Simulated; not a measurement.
**What a change does: single-point calculation on CH$_{10}$Si$_{3}$**

System: CH$_{10}$Si$_{3}$, SMILES [SiH3]C([SiH3])[SiH3].
Method of the first run: RKS wB97M-V/def2-SVP.

The geometry comes from this level: PBE0-D4/def2-TZVP. Text and figures count atoms from 1; the logs count them from 0 in places.

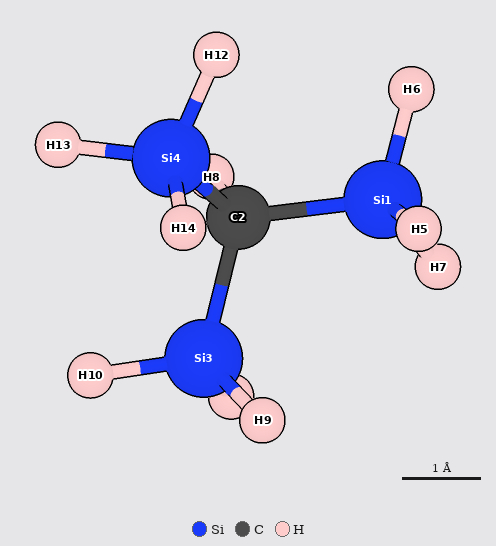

Fig. 1: The input geometry (ball-and-stick view, seen at a tilt; atoms are numbered from 1 in the order of the input). Bond lengths as drawn: C–H 1.10 Å, C–Si 1.87 Å and H–Si 1.49 Å.

**Input, the first run**
```yaml
crystal:
  periodic: [false, false, false]
  atoms:
    - {symbol: Si, position_ang: [-0.868246, 1.540613, 0.229376]}
    - {symbol: C, position_ang: [-0.407605, -0.211884, -0.247596]}
    - {symbol: Si, position_ang: [1.055709, -0.227911, -1.417795]}
    - {symbol: Si, position_ang: [-0.065587, -1.254599, 1.271187]}
    - {symbol: H, position_ang: [0.099742, 2.048137, 1.238356]}
    - {symbol: H, position_ang: [-2.233998, 1.578912, 0.815842]}
    - {symbol: H, position_ang: [-0.831027, 2.444479, -0.952982]}
    - {symbol: H, position_ang: [-1.263551, -0.653513, -0.773145]}
    - {symbol: H, position_ang: [2.118816, 0.669155, -0.890880]}
    - {symbol: H, position_ang: [1.620998, -1.598866, -1.549146]}
    - {symbol: H, position_ang: [0.650243, 0.251597, -2.765538]}
    - {symbol: H, position_ang: [-1.073495, -0.996344, 2.335951]}
    - {symbol: H, position_ang: [-0.095208, -2.700861, 0.927511]}
    - {symbol: H, position_ang: [1.280311, -0.918215, 1.807857]}
basis:
  gaussian: {orbitals: def2-SVP}
hamiltonian: {xc: {name: wB97M-V}}
output: {orbitals: {seedname: orbitals}}
```

Hardware: 4 threads of Arm Neoverse V1, 23 GiB of memory available, shared host.

**Output (the first run)**
```
Functional definition: wB97M-V
  parameter omega = 0.3/bohr
  parameter cx = 0.15
  parameter cx01 = 1.007
  parameter cx10 = 0.259
  parameter css00 = 0.443
  parameter css04 = -1.437
  parameter css10 = -4.535
  parameter css20 = -3.390
  parameter css43 = 4.278
  parameter cos00 = 1.000
  parameter cos10 = 1.358
  parameter cos20 = 2.924
  parameter cos21 = -8.812
  parameter cos60 = -1.390
  parameter cos61 = 9.142
  parameter b = 6.0
  parameter c = 0.01
  gx(w, u) = 1 - cx + cx01*u + cx10*w
  gss(w, u) = css00 + css04*u^4 + css10*w + css20*w^2 + css43*w^4*u^3
  gos(w, u) = cos00 + cos10*w + (cos20 + cos21*u)*w^2 + (cos60 + cos61*u)*w^6
  exchange = spin_sum(e_x_unif_sr(omega)*gx(b97_w, b97_u_x)) + cx*exact_x_sr(omega) + exact_x_lr(omega)
  correlation = spin_sum(e_c_pw_mod_same_spin*gss(b97_w, b97_u_same))
      + integral(e_c_pw_mod_opposite_spin*gos(b97_w_opposite, b97_u_opposite)) + vv10(b, c)
1326 factors; their error is unknown
446 factors; integrals over basis functions are off by at most 6.0e-6 eV
mean field evaluation 1: about -24819.1021 eV, gradient 3.0e1 eV
mean field evaluation 2: about -24819.6384 eV, gradient 2.5e1 eV
mean field evaluation 4: about -24821.2933 eV, gradient 3.8e-1 eV
mean field evaluation 8: about -24821.3502 eV, gradient 1.9e-1 eV
mean field evaluation 16: about -24821.3503 eV, gradient 6.3e-6 eV
mean field -24821.35025033 eV, -912.1677971841 hartree, gradient 6.3e-6 eV, S^2 0.000000; 0 other end points of the search recorded, 0 dependent functions left out
reference -24821.35030205 eV, -912.1677990847 hartree; 29, 29 occupied and 89, 89 virtual orbitals, 1326 factors
Total energy: -24821.35030205 eV, -912.1677990847 hartree
```

For the second run the input was changed thus:
```diff
-  gaussian: {orbitals: def2-SVP}
+  gaussian: {orbitals: "def2-QZVPP.json"}
```

Predict how the results change.

The total energy of the second run is 243.5 kcal/mol lower, which measures the change of settings and not a stability. The LUMO goes from 2.13 to 1.20 eV. The basis functions go from 118 to 567. On the same kind of shared host the second run took about 4.5 times as long.

**Output (the second run)**
```
Functional definition: wB97M-V
  parameter omega = 0.3/bohr
  parameter cx = 0.15
  parameter cx01 = 1.007
  parameter cx10 = 0.259
  parameter css00 = 0.443
  parameter css04 = -1.437
  parameter css10 = -4.535
  parameter css20 = -3.390
  parameter css43 = 4.278
  parameter cos00 = 1.000
  parameter cos10 = 1.358
  parameter cos20 = 2.924
  parameter cos21 = -8.812
  parameter cos60 = -1.390
  parameter cos61 = 9.142
  parameter b = 6.0
  parameter c = 0.01
  gx(w, u) = 1 - cx + cx01*u + cx10*w
  gss(w, u) = css00 + css04*u^4 + css10*w + css20*w^2 + css43*w^4*u^3
  gos(w, u) = cos00 + cos10*w + (cos20 + cos21*u)*w^2 + (cos60 + cos61*u)*w^6
  exchange = spin_sum(e_x_unif_sr(omega)*gx(b97_w, b97_u_x)) + cx*exact_x_sr(omega) + exact_x_lr(omega)
  correlation = spin_sum(e_c_pw_mod_same_spin*gss(b97_w, b97_u_same))
      + integral(e_c_pw_mod_opposite_spin*gos(b97_w_opposite, b97_u_opposite)) + vv10(b, c)
1886 factors; their error is unknown
497 factors; integrals over basis functions are off by at most 9.8e-6 eV
mean field evaluation 1: about -24827.8336 eV, gradient 4.2e1 eV
mean field evaluation 2: about -24828.4629 eV, gradient 3.7e1 eV
mean field evaluation 4: about -24831.8899 eV, gradient 5.1e-1 eV
mean field evaluation 8: about -24831.9085 eV, gradient 1.1e-2 eV
mean field -24831.90846988 eV, -912.5558045961 hartree, gradient 2.7e-5 eV, S^2 0.000000; 0 other end points of the search recorded, 0 dependent functions left out
reference -24831.90855465 eV, -912.5558077113 hartree; 29, 29 occupied and 538, 538 virtual orbitals, 1886 factors
Total energy: -24831.90855465 eV, -912.5558077113 hartree
```

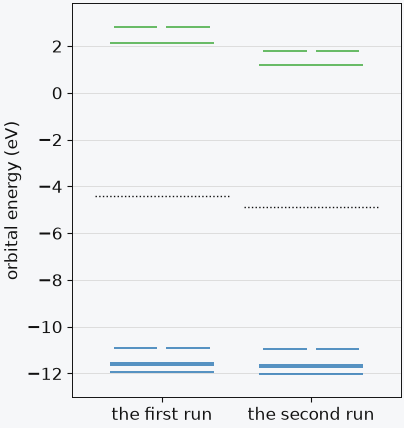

Fig. 2: The five highest filled and three lowest empty orbital energies of the two runs; the dotted lines part filled from empty levels. The HOMO–LUMO gap is 13.04 eV in the first run and 12.14 eV in the second run.

**The two runs side by side**

| quantity | the first run | the second run |
| --- | --- | --- |
| outcome | converged | converged |
| total energy (hartree) | −912.167799 | −912.555808 |
| HOMO (eV) | −10.91 | −10.94 |
| LUMO (eV) | 2.13 | 1.20 |
| basis functions | 118 | 567 |
| wall time (shared host) | 6.5 s | 30 s |
